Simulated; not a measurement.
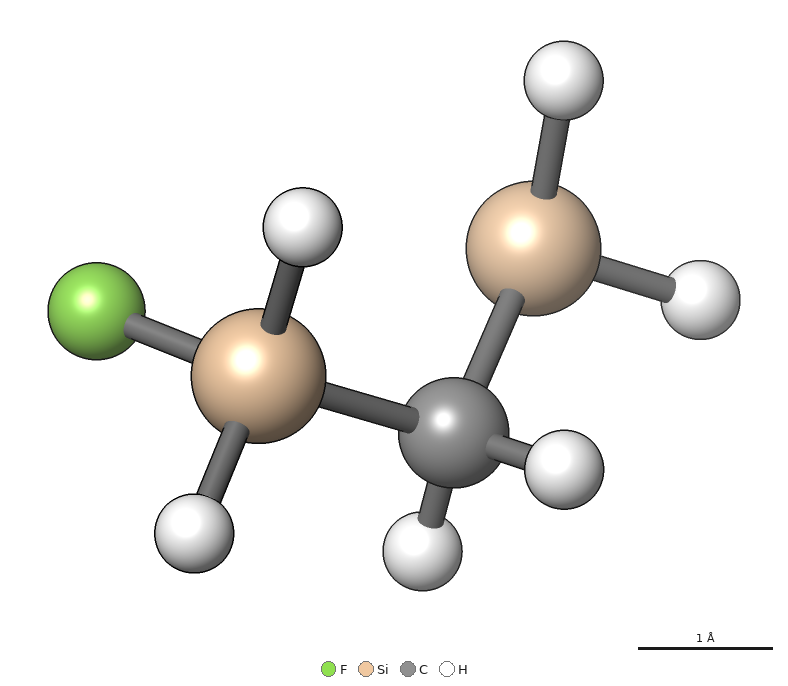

Starting geometry of the run.

The calculation was set up as follows.

```yaml
crystal:
  periodic: [false, false, false]
  atoms:
    - {symbol: F, position_ang: [-2.136382, 0.952423, 0.203439]}
    - {symbol: Si, position_ang: [-0.601433, 1.146406, 0.623104]}
    - {symbol: C, position_ang: [0.290427, -0.470294, 0.448936]}
    - {symbol: Si, position_ang: [0.205739, -1.254740, -1.257950]}
    - {symbol: H, position_ang: [-0.014830, 2.170448, -0.276488]}
    - {symbol: H, position_ang: [-0.589608, 1.631107, 2.025871]}
    - {symbol: H, position_ang: [1.347043, -0.290253, 0.691646]}
    - {symbol: H, position_ang: [-0.091054, -1.178335, 1.191679]}
    - {symbol: H, position_ang: [0.618466, -0.281150, -2.307356]}
    - {symbol: H, position_ang: [1.054734, -2.476812, -1.339979]}
basis:
  gaussian: {orbitals: "6-31G*"}
magnetization: {spin_polarized: true, initial_magnetization: 1}
hamiltonian: {xc: {name: revPBE}}
md: {timestep: 1 fs, n_steps: 20, ensemble: nvt_langevin, temperature: 700, initial_velocities: maxwell_boltzmann, friction: 0.01, seed: 18}
```

It was started with:

```sh
dft run in.yaml --threads 4 --pin off --events-out ev --progress --plain --max-ram 10444MiB
```

Result (its end):

```
mean field -19600.92201661 eV, -720.3205981284 hartree, gradient 1.5e-5 eV, S^2 0.751984; 1 other end points of the search recorded, 0 dependent functions left out
the calculation of the forces begins
reference -19600.92206617 eV, -720.3205999497 hartree; 25, 24 occupied and 55, 56 virtual orbitals, 971 factors
md step    20: t =    20.00 fs  T =   375.3 K  F+E_penalty+E_count = -19600.92201661 eV  E_kin = 0.485152 eV  (30 SCF iters)
Total energy: -19600.92206617 eV, -720.3205999497 hartree
Atom 0 at    -2.175665     0.933039     0.033939 Å, force     1.773294     0.481743     0.564806 eV/Å
Atom 1 at    -0.574725     1.203220     0.586671 Å, force    -1.393461    -0.086069     0.192312 eV/Å
Atom 2 at     0.213293    -0.560761     0.591422 Å, force    -0.630420     0.575462    -1.392291 eV/Å
Atom 3 at     0.191535    -1.292232    -1.222456 Å, force     1.205048    -1.543975     0.850425 eV/Å
Atom 4 at     0.069494     2.361794    -0.232443 Å, force    -0.238228    -0.962595     0.182478 eV/Å
Atom 5 at    -0.602901     1.770142     2.025821 Å, force    -0.144144    -0.327764    -0.588346 eV/Å
Atom 6 at     1.291603    -0.502079     0.765675 Å, force     0.322467    -0.111552     0.548486 eV/Å
Atom 7 at    -0.329335    -1.248044     1.256433 Å, force     0.220783     0.154904     0.365641 eV/Å
Atom 8 at     0.725310    -0.202185    -2.012802 Å, force     0.203310     0.861146    -0.913945 eV/Å
Atom 9 at     1.367712    -2.443369    -1.368349 Å, force    -1.318648     0.958698     0.190435 eV/Å
Dipole moment:     0.288813    -0.039127     0.167531 e Å
```

Self-consistency was reached.

Cost: the run behind this (10 atoms in its input) needed 27 s (wall time) on 4 threads of Arm Neoverse V2. The host was shared, so the time is rough. The program was a development build.
